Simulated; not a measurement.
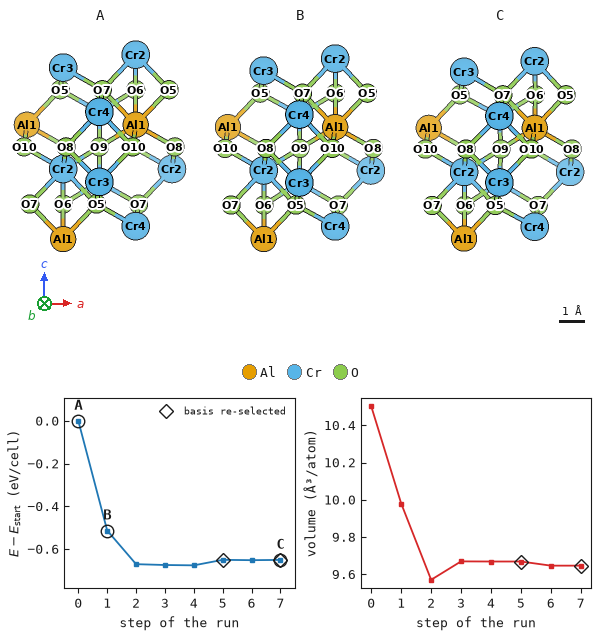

Frames of a relaxation of crystalline AlCr3O6 (a generated structure, set up in R3) (coarse preliminary run), marked on the history of the run. The picture is a ball-and-stick view of the atoms within 4.2 Å of the atom that moves most (axes of the conventional cell (3 times the calculation's cell)), seen along the b axis. Lengths and directions refer to the drawn axes.

Method: DFT PBE, scalar-relativistic, plane waves, PAW.

Input
```yaml
crystal:
  lattice:
    - [2.55387095, 1.47447808, 4.64784312]
    - [-2.55387095, 1.47447808, 4.64784312]
    - [0.0, -2.94895616, 4.64784312]
  atoms:
    - { symbol: Al, position: [0.64783999, 0.64783999, 0.64783999] }
    - { symbol: Cr, position: [0.85216001, 0.85216001, 0.85216001], spin: 3.0 }
    - { symbol: Cr, position: [0.14783999, 0.14783999, 0.14783999], spin: 3.0 }
    - { symbol: Cr, position: [0.35216001, 0.35216001, 0.35216001], spin: 3.0 }
    - { symbol: O, position: [0.05668002, 0.44331998, 0.75] }
    - { symbol: O, position: [0.75, 0.05668002, 0.44331998] }
    - { symbol: O, position: [0.44331998, 0.75, 0.05668002] }
    - { symbol: O, position: [0.94331998, 0.55668002, 0.25] }
    - { symbol: O, position: [0.25, 0.94331998, 0.55668002] }
    - { symbol: O, position: [0.55668002, 0.25, 0.94331998] }
basis:
  ecutwfc: 420
kpoints:
  mp_grid: { grid: [6, 6, 6] }
hamiltonian:
  xc: pbe
scf:
  occupations: { method: gaussian, width: 0.1 }
  lower_state_search: "off"
output:
  forces: true
  stress: true
  eigenvalues: true
  populations: true
magnetization:
  spin_polarized: true
relax:
  adjacent_minimum: "off"
  f_tol: 0.04
  max_steps: 70
  cell: { stress_tol: 0.4 }
```

Run as
```bash
dft run input.yaml --threads 4 --pin off --max-ram 8192MiB --backend cpu --events-out ev --progress --plain --runs-dir out
```

> Describe the path.

The largest moves relative to the cell, 0.063 Å, are those of O8, O9 and O10. O9 goes in a general direction near [3 1 0]. Largest moves by element: O 0.063 Å, Cr 0.043 Å, Al 0.012 Å. Cell: a = b 5.108 → 4.975 Å (−2.6 %), c 13.944 → 13.499 Å (−3.2 %). Volume −8.1 %. Some distances before and after: Cr3–Cr4 2.849 → 2.701 Å, Al1–O5 2.117 → 2.002 Å, Al1–O10 1.990 → 1.885 Å, Cr2–O5 2.117 → 2.015 Å. Bond angles that change, for instance: O5–Cr4–O8 86.4° → 83.4°, Al1–O10–Cr3 132.2° → 134.7°, O5–Cr3–O9 164.3° → 166.6°. The space group stays R3 (No. 146). After 5 accepted moves (7 points after the start) the energy has fallen by 0.651 eV per cell of the calculation. Largest force component: 0.81 eV/Å at the start, 0.0089 eV/Å at the end. The pressure goes from −15.38 to 0.01 GPa. At 2 points the geometry stayed and the basis and grid were re-selected for the new cell (energy shift of 25.8 meV per cell of the calculation at most each time). From step 0 to 1: O atoms move most (0.03 Å), volume −5.0 %, energy −0.513 eV per cell of the calculation. From step 1 to 7: O atoms move most (0.04 Å), volume −3.3 %, energy −0.138 eV per cell of the calculation.

```csv
step,"E − E(0), meV/atom","largest force component, eV/Å","pressure, GPa","volume, Å³/atom",note
0,0.00,0.8072,-15.38,10.501,
1,-51.34,0.7744,-6.76,9.980,
2,-67.10,0.1596,2.23,9.570,
3,-67.49,0.0902,-0.06,9.669,
4,-67.65,0.0246,0.02,9.668,
5,-65.07,0.0240,-0.47,9.668,"same geometry, new basis"
6,-65.23,0.0088,0.03,9.646,
7,-65.11,0.0089,0.01,9.646,"same geometry, new basis"
```

Cost: the PBE cell relaxation behind this (10 atoms in its input) took 2.4 min (wall time) on 4 threads of Intel Xeon at 2.7 GHz, with a peak memory of 0.72 GiB. The host was shared, and the program was a development build.
